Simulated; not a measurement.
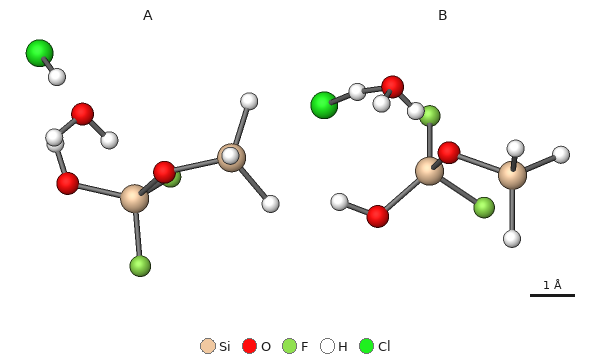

Two geometries of Si2H7O3ClF2 (started from a transition state, displaced along its imaginary mode), drawn at one scale. One is the start of a relaxation, the other its converged end. Style: ball-and-stick. Shown from a free direction.

Level of theory: RKS PBE0-D4/def2-TZVP. Settings: force threshold 0.005 eV/Å; at most 200 steps.

Q: Which geometry has the lower energy?

A: Structure A is the relaxed one. The energy falls by 1.273 eV in 68 accepted moves (73 points after the start). The largest force component goes from 7.4 to 0.004 eV/Å. The line search rejected the trial steps at points 6, 23, 27, 47, 58 of the run, counted from 0. The atom that moves furthest after the best rigid fit is an F atom (1.89 Å). Largest moves by element: F 1.89 Å, H 1.67 Å, Cl 1.24 Å, O 0.88 Å, Si 0.66 Å. Near-neighbour distances that change, for instance: Cl–Si 2.992 → 4.082 Å, H–O 1.153 → 1.611 Å, Cl–H 1.541 → 1.340 Å, H–O 0.851 → 0.972 Å. Bonds break: H–O (1.15 → 1.61 Å). Bond angles that change, for instance: Si–O–Si 119.4° → 135.7°, O–Si–F 101.2° → 108.9°, O–Si–O 119.2° → 111.9°. Among other motions, groups turn about O–Si by about 80°, O–Si by about 25°.

Cost: the PBE0-D4/def2-TZVP run behind this (15 atoms in its input) needed 2.3 min (wall time) on one NVIDIA H100 GPU, with 4 threads of AMD EPYC 7R13. Command: `dft run in.yaml --threads 4 --pin off --events-out ev --progress --plain --max-ram 66560MiB --backend cuda --devices 0, --max-vram 37GiB`. The host and GPU were shared, so the time is rough. The program was a development build.
